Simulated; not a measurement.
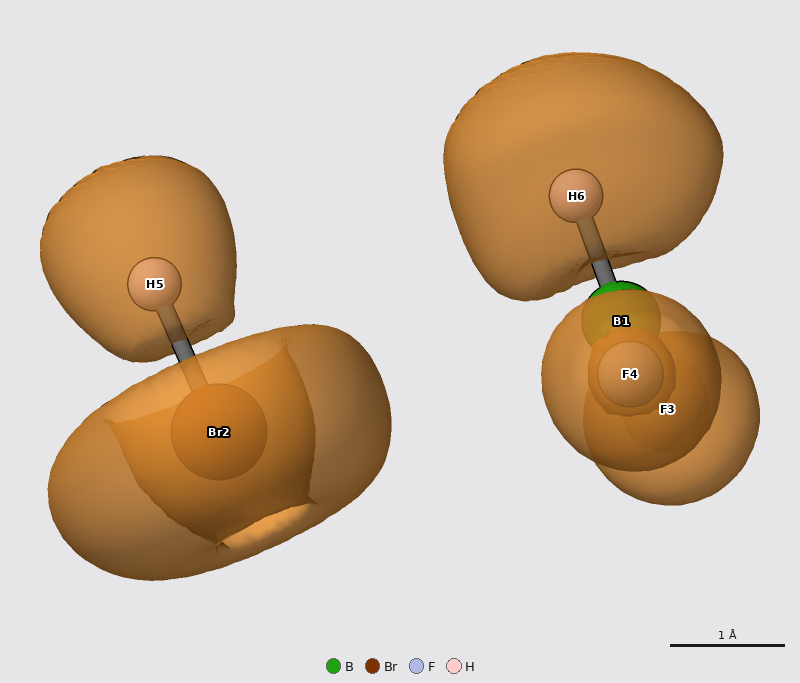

Figure. BF$_{2}$H···HBr. Isosurface of the ELF at 0.75 (orange), seen at a tilt. Core shells and regions of very low density are left out.

All numbers below come from an electronic-structure code, RKS B3LYP/def2-mTZVP.

```xyz
6

B     0.1029   -1.1535    0.5301
Br   -0.7764    2.0373   -1.0805
F    -0.2701   -1.8754   -0.5107
F    -0.7601   -0.9873    1.5154
H     0.5123    2.6726   -1.0458
H     1.1913   -0.6935    0.5917
```

**Describe the localisation domains.**

The surface consists of two regions around hydrogen nuclei, two regions on F in which the atom's valence shell and bonds are merged and one ring or bowl of non-bonding electrons around Br.

Values along some short contacts:
B1···Br2 (3.68 Å): the ELF dips to about 0 between them: a non-bonded, intermolecular contact. B–F (1.32 Å): the ELF peaks at about 0.85 between the atoms, as expected for a shared but strongly polarised pair.

Cost: the B3LYP/def2-mTZVP relaxation behind this (6 atoms in its input) took 48 s (wall time) on 2 threads of Intel Xeon Platinum 8488C (Sapphire Rapids), with a peak memory of 0.21 GiB. The host was shared with other jobs. The program was a development build.
